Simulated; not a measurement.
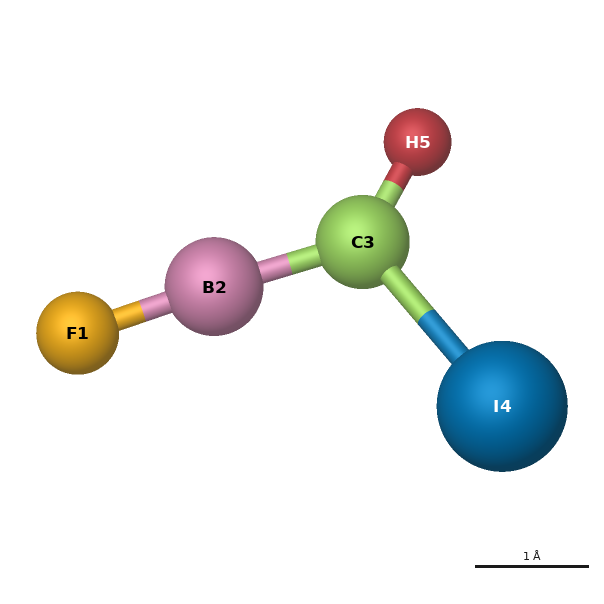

The view is orthographic, and the bar gives the scale. The geometry was computed by an optimisation with PBE0-D4/def2-TZVP. No frequency run is at hand to confirm it as a minimum.

Reconstruct the coordinates (Å) as seen: x to the right, y up, z towards the viewer, origin at the mean of the atomic positions.

```xyz
5
CHBFI
F   -2.10  -0.45  -0.04
B   -0.89  -0.04  -0.09
C    0.42   0.36  -0.12
I    1.66  -1.10   0.74
H    0.91   1.24  -0.48
```

Run time: the PBE0-D4/def2-TZVP relaxation behind this (5 atoms in its input) took 24 s of wall time on 2 threads of Arm Neoverse V1. The host was shared, so the time is rough. The program was a development build.
